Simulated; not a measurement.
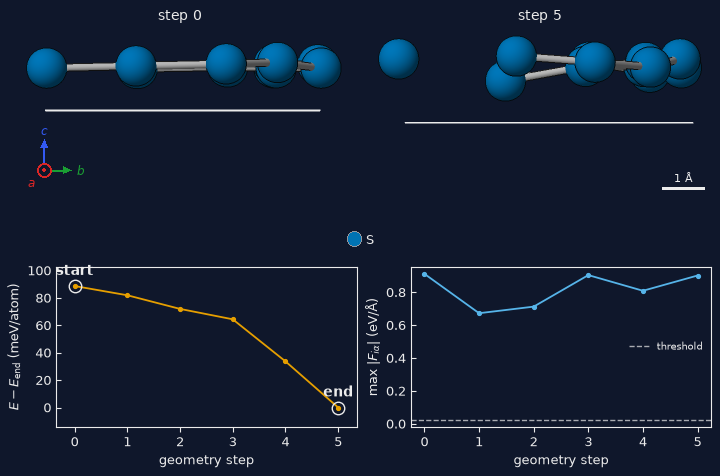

First and last geometry of a relaxation of a free-standing layer of S (a generated structure, set up in P1) (coarse preliminary run), with the history of the run. Style: ball-and-stick. Shown: the cell of the calculation, outlined in the plane, without the vacuum, along the a axis.

All numbers below come from an electronic-structure code, DFT PBE, scalar-relativistic, plane waves, PAW. (plane-wave cutoff 420 eV; k-point mesh 4 × 4 × 1; occupations gaussian; smearing width 0.2 eV; no spin polarisation; cell and atoms relaxed; force threshold 0.025 eV/Å; at most 60 steps)

What do the curves and the structures tell?

Answer. The run was cut off at its time limit before the relaxation converged, so the last structure is only a point on the way. The energy falls by 88.7 meV per atom in 5 geometry steps. Largest force component: 0.91 eV/Å at the start, 0.9 eV/Å at the end. An S atom moves most relative to the cell and the layer's centre: 0.39 Å at 53° to the normal (+c side). In the plane the drawn cell goes a 14.776 → 14.886 Å (+0.8 %), b 7.535 → 7.667 Å (+1.8 %). Among the contacts that change: S–S 2.130 → 2.812 Å, S–S 2.085 → 2.386 Å, S–S 2.240 → 2.539 Å, S–S 2.153 → 1.883 Å. Near contacts open, among them: S–S (2.13 → 2.81 Å). Among the angles between lasting bonds that change: S–S–S 120.4° → 134.6°, S–S–S 176.7° → 162.6°, S–S–S 174.1° → 160.8°. The run took 4.9 min on 1 thread of Intel(R) Xeon(R) 6975P-C (Granite Rapids), on a shared host, peak memory 1.8 GiB.

```csv
step,"E − E(0), meV/atom","largest force component, eV/Å"
0,0.00,0.9119
1,-6.74,0.6727
2,-16.70,0.7127
3,-24.29,0.9045
4,-54.98,0.8091
5,-88.67,0.9020
```
